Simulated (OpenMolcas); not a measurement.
# Run report: InCl, single-point calculation (part 1 of 2)

System: InCl, SMILES [Cl][In].
Method: CASSCF/ANO-RCC-VQZP, DKH2 (OpenMolcas 26.06).

The geometry comes from this level: PBE0-D4/def2-TZVP.

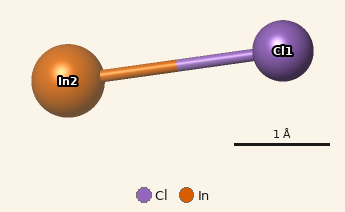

Figure 1. The input geometry (ball-and-stick view, seen at an oblique angle; atoms are numbered from 1 in the order of the input). Sticks mark near contacts. Bond lengths as drawn: Cl–In 2.41 Å.

## The input
```
&GATEWAY
Coord
2
bohr
Cl     0.00000000     0.00000000    -0.02632388
In     0.00000000     0.00000000     4.53456791
Basis=ANO-RCC-MB
Group=NoSym
&SEWARD
&RASSCF
FileOrb=$CurrDir/step1.ScfOrb
Alter=2
1 30 32
1 34 36
Spin=1
Nactel=4 0 0
Inactive=31
Ras2=4
OrbListing=Nothing
>>> COPY $Project.RunFile RUNFIL1
>>> COPY $Project.RasOrb INPORB
&GATEWAY
Coord
2
bohr
Cl     0.00000000     0.00000000    -0.02632388
In     0.00000000     0.00000000     4.53456791
Basis=ANO-RCC-VQZP
Group=NoSym
RICD
&SEWARD
>>> COPY $Project.RunFile RUNFIL2
&EXPBAS
&RASSCF
FileOrb=$Project.ExpOrb
Spin=1
Nactel=4 0 0
Inactive=31
Ras2=4
OrbListing=Nothing
OrbAppear=Compact
```

Command:
```bash
export MOLCAS_MEM=1860
pymolcas step2.input > step2.log
```

## What the program printed
```
--- Start Module: gateway ---

                                              &GATEWAY

                       available to each process: 1.9 GB of memory, 1 thread

++    Symmetry information:
      ---------------------

                    Character Table for C1

                             E
                    a        1  x, y, xy, Rz, z, xz, Ry, yz, Rx, I
--

++    Basis set information:
      ----------------------

      Basis set label: CL.ANO-RCC...3S2P.

      Electronic valence basis set:
      ------------------
      Associated Effective Charge  17.000000 au
      Associated Actual Charge     17.000000 au
      Nuclear Model: Point charge

      Shell  nPrim  nBasis  Cartesian Spherical Contaminant
         s      17       3        X
         p      12       2        X

      Basis set label: IN.ANO-RCC...5S4P2D.

      Electronic valence basis set:
      ------------------
      Associated Effective Charge  49.000000 au
      Associated Actual Charge     49.000000 au
      Nuclear Model: Point charge

      Shell  nPrim  nBasis  Cartesian Spherical Contaminant
         s      22       5        X
         p      19       4        X
         d      13       2                 X
--

++    Molecular structure info:
      -------------------------

                    ************************************************
                    **** Cartesian Coordinates / bohr, angstrom ****
                    ************************************************

     Center  Label                x              y              z                     x              y              z
        1      CL1              0.000000       0.000000      -0.026324              0.000000       0.000000      -0.013930
        2      IN2              0.000000       0.000000       4.534568              0.000000       0.000000       2.399590
--

            Nuclear Potential Energy            182.63972011 au

--- Stop Module: gateway /rc=_RC_ALL_IS_WELL_ ---

--- Start Module: seward ---

                                              &SEWARD

                       available to each process: 1.9 GB of memory, 1 thread

               SEWARD will generate:
                  Multipole Moment integrals up to order  2
                  Kinetic Energy integrals
                  Nuclear Attraction integrals (point charge)
                  One-Electron Hamiltonian integrals
                  Velocity integrals
                  Relativistic Douglas-Kroll-Hess integrals:
                    - Parametrization         : EXP
                    - DKH order of Hamiltonian: 2
                    - DKH order of Properties : 0
                         - multipole moment operators
                         - electric potential operators
                         - contact operators
                  Orbital angular momentum around (  0.0000   0.0000   3.4704 )
                  Velocity quadrupole around (  0.0000   0.0000   3.4704 )
                  Atomic mean-field integrals
                  Two-Electron Repulsion integrals

                   Integrals are discarded if absolute value <: 1.00E-14
                   Integral cutoff threshold is set to       <: 1.00E-16

            Nuclear Potential Energy            182.63972011 au

      Basis set specifications :
      Symmetry species         a
      Basis functions           36

--- Stop Module: seward /rc=_RC_ALL_IS_WELL_ ---
--- Module seward spent 2 seconds ---

--- Start Module: rasscf ---

                                              &RASSCF

                       available to each process: 1.9 GB of memory, 1 thread

      Header of the ONEINT file:
      --------------------------

      OrdInt status: non-squared

      Cartesian coordinates in angstrom:
      -----------------------------------------------------
      No.  Label        X            Y            Z
      -----------------------------------------------------
       1   CL1        0.00000000   0.00000000  -0.01393000
       2   IN2        0.00000000   0.00000000   2.39959000
      -----------------------------------------------------
      Nuclear repulsion energy =  182.63972011

++    Wave function specifications:
      -----------------------------

      Number of closed shell electrons          62
      Number of electrons in active shells       4
      Max number of holes in RAS1 space          0
      Max nr of electrons in RAS3 space          0
      Number of inactive orbitals               31
      Number of active orbitals                  4
      Number of secondary orbitals               1
      Spin quantum number                      0.0
      State symmetry                             1
--

++    Orbital specifications:
      -----------------------

      Symmetry species                           1
                                                 a
      Frozen orbitals                            0
      Inactive orbitals                         31
      Active orbitals                            4
      RAS1 orbitals                              0
      RAS2 orbitals                              4
      RAS3 orbitals                              0
      Secondary orbitals                         1
      Deleted orbitals                           0
      Number of basis functions                 36
--

++    CI expansion specifications:
      ----------------------------

      Number of CSFs                            20
      Number of spin combinations               21
      Number of determinants                    36
      Number of root(s) required                 1
      Root chosen for geometry opt.              1
      CI root used                               1

      highest root included in the CI            1
      max. size of the explicit Hamiltonian     20
--

++    Optimization specifications:
      ----------------------------

      RASSCF algorithm: Conventional
      Maximum number of macro iterations       200
      Maximum number of SX iterations          100
      Threshold for RASSCF energy            1.000E-08
      Threshold for max MO rotation          1.000E-01
      Threshold for max BLB element          1.000E-04
      Level shift parameter                  5.000E-01
      Make Quasi-Newton update
--

      The MO-coefficients are taken from the file:
      step1.ScfOrb
      Title: SCF orbitals

      Total molecular charge    0.00

      Molecular orbitals exchanged:
        In symmetry  1 :  30  32
        In symmetry  1 :  34  36

      ************************************************************************************************************************
      *                                            Wave function control section                                             *
      ************************************************************************************************************************

                                         RASSCF iterations: Energy and convergence statistics
                                         ----------------------------------------------------

          iter iter root      energy       change     param      element    value   shift minimum  type update hh:mm:ss
 Nr of preliminary CI iterations:   1
      Total energies have been shifted. Add                -6000.00 au
        1   1   10    1  -338.07323207    0.00E+00   1.65E-01*  31  35 1  3.62E-03*  0.16   0.00    SX    NO    0:00:00
        2   1    9    1  -338.07449538   -1.26E-03*  6.87E-02   31  35 1  2.63E-03*  0.16   0.00    SX    NO    0:00:00
        3   1    8    1  -338.07472520   -2.30E-04*  3.12E-02   31  35 1  1.45E-03*  0.15   0.00    SX    NO    0:00:00
        4   1    8    1  -338.07477112   -4.59E-05*  1.49E-02   29  34 1 -8.20E-04*  0.15   0.00    SX    NO    0:00:00
        5   1    8    1  -338.07478103   -9.91E-06*  1.29E-02   29  34 1 -4.56E-04*  0.14   1.89    LS   YES    0:00:00
        6   1    6    1  -338.07478389   -2.86E-06* -1.17E-03   29  34 1 -1.48E-04*  0.14   1.05    QN   YES    0:00:00
        7   1    5    1  -338.07478397   -7.75E-08*  6.67E-04   29  34 1 -4.96E-05   0.14   1.57    LS   YES    0:00:00
        8   1    5    1  -338.07478398   -1.43E-08* -1.57E-04   30  36 1 -3.32E-05   0.14   1.12    QN   YES    0:00:00
        9   1    5    1  -338.07478398   -4.66E-09  -6.41E-05   30  36 1 -1.39E-05   0.14   1.19    QN   YES    0:00:00
      Convergence after  9 iterations
       10   1    5    1  -338.07478398   -6.08E-10  -6.41E-05   30  36 1 -4.86E-06   0.14   1.19    QN   YES    0:00:00

      ************************************************************************************************************************
                                                      Wave function printout:
                       occupation of active orbitals, and spin coupling of open shells (u,d: Spin up or down)
      ************************************************************************************************************************

      Note: transformation to natural orbitals
      has been made, which may change the order of the CSFs.

      printout of CI-coefficients larger than  0.05 for root  1
      energy=   -6338.074784
      conf/sym  1111     Coeff  Weight
             1  2200  -0.98647 0.97312
             6  2020   0.07686 0.00591
             8  2002   0.12216 0.01492
            12  0220   0.05004 0.00250

      Natural orbitals and occupation numbers for root  1
      sym 1:   1.991237   1.954786   0.020503   0.033474

      ************************************************************************************************************************
      *                                                    Final results                                                     *
      ************************************************************************************************************************

++    Final optimization conditions:
      ------------------------------

      Average CI energy                           -6338.07478398
      RASSCF energy for state  1                  -6338.07478398
      Super-CI energy                                -0.00000000
      RASSCF energy change                           -0.00000000
      Max change in MO coefficients               6.082E-05
      Max non-diagonal density matrix element    -6.415E-05
      Maximum BLB matrix element                 -4.862E-06
      (orbital pair  30,  36 in symmetry   1)
      Norm of electronic gradient            6.420E-06
--

      Final state energy(ies):
      ------------------------

::    RASSCF root number  1 Total energy:  -6338.07478398
      Von Neumann Entropy (Root   1) =  0.20506

      Mulliken population analysis for root number:  1
      -----------------------------------------------

++    Molecular charges:
      ------------------

      Mulliken charges per centre
      ---------------------------

                CL1     IN2
      Total   17.5441 48.4559

      N-E     -0.5441  0.5441

      Total electronic charge=   66.000000

      Total            charge=   -0.000000
--

      Expectation values of various properties for root number:  1
      -----------------------------------------------------------

++    Molecular properties:
      ---------------------

      Charge (e):
                      =   -0.0000
      Dipole Moment (debye):
      Origin of the operator (angstrom)=    0.0000    0.0000    1.8365
                   X= -7.9794E-11               Y= -9.8435E-13               Z=  3.8727E+00           Total=  3.8727E+00
      Quadrupole Moment (debye*angstrom):
      Origin of the operator (angstrom)=    0.0000    0.0000    1.8365
                  XX= -3.5217E+01              XY= -7.8296E-03              XZ=  1.7593E-10              YY= -3.5433E+01
                  YZ=  7.4936E-12              ZZ= -4.8562E+01
      In traceless form (debye*angstrom)
                  XX=  6.7809E+00              XY= -1.1744E-02              XZ=  2.6389E-10              YY=  6.4559E+00
                  YZ=  1.1240E-11              ZZ= -1.3237E+01
--

      LoProp population analysis for root number:  1
      -----------------------------------------------

++    LoProp analysis:
      ----------------

++    Static properties:
      ------------------

      LoProp Charges per center

                   CL1      IN2
      Nuclear     17.0000  49.0000
      Electronic -17.4065 -48.5935

      Total       -0.4065   0.4065
--

      Natural Bond Order analysis for root number:  1
```

Time and hardware: the OpenMolcas run behind this (2 atoms in its input) took 62 s (wall time) on one thread of Arm Neoverse V1. The host was shared, so the time is rough.
